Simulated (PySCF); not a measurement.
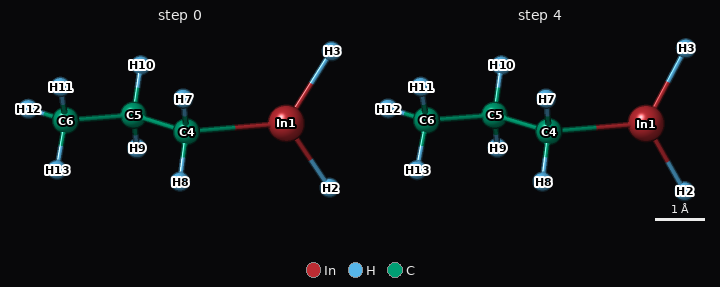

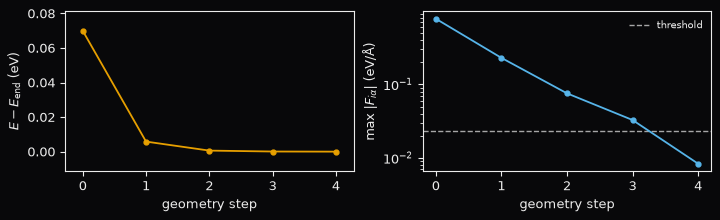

First and last geometry of a relaxation of C3H9In, with the history of the run. The picture is a ball-and-stick view, seen at a tilt.

The start comes from GFN2-xTB.

Method: PySCF, PBE0-D3(BJ)/def2-SVP geometry optimisation, gas phase. 

Question: Read the history and describe the run.

Answer: It converged. Over 4 geometry steps the energy falls by 0.070 eV. Largest force component: 0.79 eV/Å at the start, 0.0083 eV/Å at the end. The atom that moves furthest after the best rigid fit is H3 (0.14 Å). Largest moves by element: H 0.14 Å, C 0.06 Å. In stays in place. Among the contacts that change: In1–C4 2.239 → 2.181 Å, C4–H7 1.094 → 1.103 Å, In1–H2 1.750 → 1.741 Å, C5–H10 1.097 → 1.105 Å. Bond angles that change, for instance: H2–In1–H3 110.2° → 118.9°, H3–In1–C4 124.9° → 120.3°, H2–In1–C4 125.0° → 120.8°.

```csv
step,"E − E(0), eV","largest force component, eV/Å"
0,0.0000,0.7858
1,-0.0641,0.2304
2,-0.0694,0.0757
3,-0.0699,0.0328
4,-0.0700,0.0083
```

Timing: the PBE0-D3(BJ)/def2-SVP geometry optimisation behind this (13 atoms in its input) took 18 s on one thread (processor not recorded).
